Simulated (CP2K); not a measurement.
**CHBrClF (bromochlorofluoromethane) at GFN1-xTB**

What is the energy change on altering one bond length of CHBrClF (bromochlorofluoromethane) at GFN1-xTB? 

The calculation is run with CP2K 2026.2.

7 further runs of the same task are left out: 2 that didn't finish, 5 set aside as unsound or not needed.

### 1 The molecule

CHBrClF has 5 atoms, charge 0, and is taken as a singlet. SMILES: `FC(Cl)Br`. Geometry: relaxed at PBE0-D4/def2-TZVP.

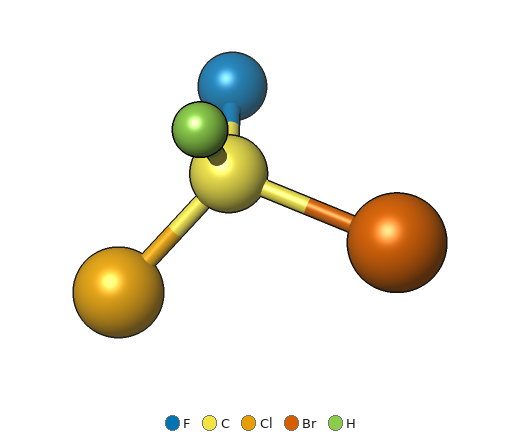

Viewed from a chosen angle; fluorine blue, carbon yellow, chlorine amber, bromine orange, hydrogen green.

### 2 A single-point energy at GFN1-xTB

The input, qs.inp:

```
&GLOBAL
   PROJECT qs
   RUN_TYPE ENERGY
   PRINT_LEVEL MEDIUM
&END GLOBAL
&FORCE_EVAL
   METHOD Quickstep
   &DFT
      # Quickstep
      &QS
         METHOD XTB
         EPS_DEFAULT 1.0E-10
         &XTB
            GFN_TYPE TBLITE
            &TBLITE
               METHOD GFN1
            &END TBLITE
            CHECK_ATOMIC_CHARGES F
         &END XTB
      &END QS
      &POISSON
         PERIODIC NONE
         POISSON_SOLVER ANALYTIC
      &END POISSON
      &SCF
         SCF_GUESS ATOMIC
         EPS_SCF 1.0E-06
         MAX_SCF 150
         ADDED_MOS 8
         &DIAGONALIZATION
            ALGORITHM STANDARD
         &END DIAGONALIZATION
         &MIXING
            METHOD DIRECT_P_MIXING
            ALPHA 0.4
         &END MIXING
      &END SCF
      &PRINT
         &MOMENTS
            PERIODIC F
            REFERENCE COM
            MAX_MOMENT 1
         &END MOMENTS
         &MO ON
            ENERGIES T
            OCCUPATION_NUMBERS T
            NDIGITS 6
            &EACH
               QS_SCF 0
            &END EACH
            ADD_LAST NUMERIC
         &END MO
         &HIRSHFELD OFF
         &END HIRSHFELD
      &END PRINT
   &END DFT
   &SUBSYS
      &CELL
         ABC 18.7 18.1 18.5
         PERIODIC NONE
      &END CELL
      &COORD
         F     -0.468900     0.166900     1.292700
         C      0.049600     0.103800     0.059700
         Cl     1.396100    -1.018300     0.038800
         Br    -1.333700    -0.411000    -1.190000
         H      0.406800     1.084900    -0.242500
      &END COORD
      &TOPOLOGY
         &CENTER_COORDINATES
         &END CENTER_COORDINATES
      &END TOPOLOGY
   &END SUBSYS
&END FORCE_EVAL
```

Launch:

```console
$ OMP_NUM_THREADS=1 cp2k.psmp -i qs.inp > qs.out 2>&1
```

The program printed:

```text
CP2K| version string:                                       CP2K version 2026.2
 CP2K| Input file name                                                    qs.inp

 GLOBAL| Basis set file name                                           BASIS_SET
 GLOBAL| Potential file name                                           POTENTIAL
 GLOBAL| Coordinate file name                                      __STD_INPUT__
 GLOBAL| Method name                                                        CP2K
 GLOBAL| Project name                                                         qs
 GLOBAL| Run type                                                         ENERGY
 GLOBAL| FFT library                                                       FFTW3
 GLOBAL| Diagonalization library                                       ScaLAPACK
 GLOBAL| Global print level                                               MEDIUM
 GLOBAL| Total number of message passing processes                             1
 GLOBAL| Number of threads for this process                                    1
 GLOBAL| CPU model name                                                  UNKNOWN

 CELL| Volume [angstrom^3]:                                          6261.695000
 CELL| Vector a [angstrom]:      18.700     0.000     0.000   |a| =    18.700000
 CELL| Vector b [angstrom]:       0.000    18.100     0.000   |b| =    18.100000
 CELL| Vector c [angstrom]:       0.000     0.000    18.500   |c| =    18.500000
 CELL| Angle (b,c), alpha [degree]:                                    90.000000
 CELL| Angle (a,c), beta  [degree]:                                    90.000000
 CELL| Angle (a,b), gamma [degree]:                                    90.000000
 CELL| Numerically orthorhombic:                                             YES
 CELL| Periodicity                                                          NONE

 GENERATE|  Preliminary Number of Bonds generated:                             0
 GENERATE|  Achieved consistency in connectivity generation.

                  #####   #####        #     #   #     #       #
                 #     # #     #      #    ##### #     #   # #####  ####
                 #     # #           #       #   ###   #       #   #    #
                 #     #  #####     #        #   #  #  #   #   #   ######
                 #   # #       #   #         #   #   # #   #   #   #
                 #    #  #     #  #          #   #  #  # # #   #    #   #
                  #### #  #####  #           #   ###   ##  #   #     ###

                                   GFN1-xTB
                                 Version 0.0

 xTB| Parameter file                                             xTB1_parameters
 xTB| Basis expansion STO-NG                                                   6
 xTB| Basis expansion STO-NG for Hydrogen                                      4
 xTB| Repulsive pair potential accuracy                               0.1000E-09
 xTB| Repulsive enhancement factor                                      0.000000
 xTB| Halogen interaction potential                                            T
 xTB| Halogen interaction potential cutoff radius                         20.000
 xTB| Nonbonded interactions                                                   F
 xTB| vdW potential type:                                              DFTD3(BJ)
 xTB| D3 Dispersion: Parameter                                         dftd3.dat
 xTB| Huckel constants ks kp kd                        1.850     2.250     2.000
 xTB| Huckel constants ksp k2sh                                  2.080     2.850
 xTB| Mataga-Nishimoto exponent                                            2.000
 xTB| Repulsion potential exponent                                         1.500
 xTB| Coordination number scaling kcn(s) kcn(p) kc     0.006    -0.003    -0.005
 xTB| Electronegativity scaling                                           -0.007
 xTB| Halogen potential scaling kxr kx2                          1.300     0.440
 xTB| SCC mixer:                                                       AUTO
 xTB| tblite accuracy:                                                 1.000E+00
 xTB| tblite SCC mixer damping:                                            0.400
 xTB| tblite SCC mixer iterations:                                           250
 xTB| tblite SCC mixer memory:                                               250
 xTB| tblite SCC mixer solver:                                         GVD
 xTB| tblite SCC mixer omega0:                                         1.000E-02
 xTB| tblite SCC mixer min weight:                                     1.000E+00
 xTB| tblite SCC mixer max weight:                                     1.000E+05
 xTB| tblite SCC mixer weight factor:                                  1.000E-02

 ATOMIC KIND INFORMATION

  1. Atomic kind: F                                     Number of atoms:       1

     Orbital Basis Set                                                 F _STO-6G

       Number of orbital shell sets:                                           2
       Number of orbital shells:                                               2
       Number of primitive Cartesian functions:                               12
       Number of Cartesian basis functions:                                    4
       Number of spherical basis functions:                                    4
       Norm type:                                                              3

     AE Potential information for                                       Fluorine
       Gaussian exponent of the core charge distribution:               3.858025
       Electronic configuration (s p d ...):                       2   5   0   0

[... 108 lines left out ...]
 PW_GRID| Information for grid number                                          1
 PW_GRID| Cutoff [a.u.]                                                      1.0
 PW_GRID| spherical cutoff:                                                   NO
 PW_GRID|   Bounds   1             -7       7                Points:          15
 PW_GRID|   Bounds   2             -7       7                Points:          15
 PW_GRID|   Bounds   3             -7       7                Points:          15
 PW_GRID| Volume element (a.u.^3)   12.52         Volume (a.u.^3)     42256.0129
 PW_GRID| Grid span                                                    FULLSPACE

 POISSON| Solver                                                        ANALYTIC
 POISSON| Periodicity                                                       NONE

 Extrapolation method: initial_guess

 Number of electrons:                                                         26
 Number of occupied orbitals:                                                 13
 Number of molecular orbitals:                                                28

 Number of orbital functions:                                                 28
 Number of independent orbital functions:                                     28

 SCF WAVEFUNCTION OPTIMIZATION

  Step     Update method      Time    Convergence         Total energy    Change
  ------------------------------------------------------------------------------
     1 TBLite/Diag 0.40E+00    0.0     0.98439101       -15.2368793001 -1.52E+01
     2 TBLite/Diag 0.40E+00    0.0     1.03662265       -15.6509543163 -4.14E-01
     3 TBLite/Diag 0.40E+00    0.0     0.24472359       -15.9097665452 -2.59E-01
     4 TBLite/Diag 0.40E+00    0.0     0.04972708       -15.9167962666 -7.03E-03
     5 TBLite/Diag 0.40E+00    0.0     0.00700636       -15.9168443814 -4.81E-05
     6 TBLite/Diag 0.40E+00    0.0     0.00384687       -15.9168446979 -3.16E-07
     7 TBLite/Diag 0.40E+00    0.0     0.00257425       -15.9168516903 -6.99E-06
     8 TBLite/Diag 0.40E+00    0.0     0.00108564       -15.9168531616 -1.47E-06
     9 TBLite/Diag 0.40E+00    0.0     0.00021572       -15.9168533108 -1.49E-07
    10 TBLite/Diag 0.40E+00    0.0     0.00003598       -15.9168533151 -4.31E-09
    11 TBLite/Diag 0.40E+00    0.0     0.00000798       -15.9168533153 -1.73E-10
    12 TBLite/Diag 0.40E+00    0.0     0.00000011       -15.9168533153 -7.11E-15

  *** SCF run converged in    12 steps ***

  Core Hamiltonian energy:                                    -15.98161638749042
  Repulsive potential energy:                                   0.04151957752513
  Electrostatic energy:                                         0.02476269138161
  Self-consistent dispersion energy:                            0.00000000000000
  Non-self consistent dispersion energy:                       -0.00151919672240
  Correction for halogen bonding:                               0.00000000000000
  Electronic entropic energy:                                  -0.00000000000000
  Fermi energy:                                                -0.30794553178136

  Total energy:                                               -15.91685331530608
  Total energy (extrapolated to T->0):                        -15.91685331530608

 MULLIKEN POPULATION ANALYSIS

  # Atom   Element   Kind        Atomic population                    Net charge
       1     F          1                 7.244507                     -0.244507
       2     C          2                 3.640299                      0.359701
       3     Cl         3                 7.097561                     -0.097561
       4     Br         4                 7.061042                     -0.061042
       5     H          5                 0.956591                      0.043409
 # Total charge                          26.000000                      0.000000

 TB_DIPOLE| Dipole type                                             non-periodic
 TB_DIPOLE| Ref. Point [Bohr]      16.77683289      16.22573642      16.50229088
 TB_DIPOLE| Moment [a.u.]           0.18019684       0.31758128      -0.44649102
 TB_DIPOLE| Moment [Debye]          0.45801465       0.80721101      -1.13486688
 TB_DIPOLE| Derivative [a.u.]       0.00000000       0.00000000       0.00000000

 MO| EIGENVALUES AND OCCUPATION NUMBERS
 MO|
 MO|  Index      Eigenvalue [a.u.]        Eigenvalue [eV]             Occupation
 MO|      1              -0.936167             -25.474410               2.000000
 MO|      2              -0.889193             -24.196177               2.000000
 MO|      3              -0.746432             -20.311436               2.000000
[... 24 lines of this table left out ...]
 MO|     28               0.313115               8.520299               0.000000
 MO| Sum:                                                              26.000000
 MO| E(Fermi):           -0.307946 a.u.         -8.379624 eV
 MO| Band gap:            0.184757 a.u.          5.027491 eV

 ENERGY| Total FORCE_EVAL ( QS ) energy [hartree]            -15.916853315306076

 MEMORY| Estimated peak process memory [MiB]                                 143

 -------------------------------------------------------------------------------
 ----                             MULTIGRID INFO                            ----
 -------------------------------------------------------------------------------
 total grid count     :          4556              cutoff [a.u.]            1.00

 -------------------------------------------------------------------------------
 -                                                                             -
 -                                T I M I N G                                  -
 -                                                                             -
 -------------------------------------------------------------------------------
 SUBROUTINE                       CALLS  ASD         SELF TIME        TOTAL TIME
                                MAXIMUM       AVERAGE  MAXIMUM  AVERAGE  MAXIMUM
 CP2K                                 1  1.0    0.003    0.003    0.027    0.027
 qs_energies                          1  2.0    0.000    0.000    0.018    0.018
 scf_env_do_scf                       1  3.0    0.000    0.000    0.015    0.015
 scf_env_do_scf_inner_loop           12  4.0    0.001    0.001    0.015    0.015
 qs_scf_new_mos                      12  5.0    0.000    0.000    0.013    0.013
 calculate_dm_sparse                 13  6.0    0.000    0.000    0.008    0.008
 cp_dbcsr_plus_fm_fm_t               13  7.0    0.000    0.000    0.008    0.008
 dbcsr_multiply_generic              13  8.0    0.000    0.000    0.006    0.006
 qs_init_subsys                       1  2.0    0.002    0.002    0.005    0.005
 make_m2s                            26  9.0    0.000    0.000    0.003    0.003
 copy_dbcsr_to_fm                    25  6.4    0.000    0.000    0.003    0.003
 eigensolver                         13  6.0    0.000    0.000    0.002    0.002
 qs_diis_b_step                      11  6.0    0.000    0.000    0.002    0.002
 dbcsr_complete_redistribute         51  8.2    0.001    0.001    0.002    0.002
 init_scf_run                         1  3.0    0.000    0.000    0.002    0.002
 -------------------------------------------------------------------------------

 -------------------------------------------------------------------------------
```

Run time: 0.26 s. Hardware: 1 thread of Arm Neoverse V1, shared host.

(Part 1 of 2 ends here.)
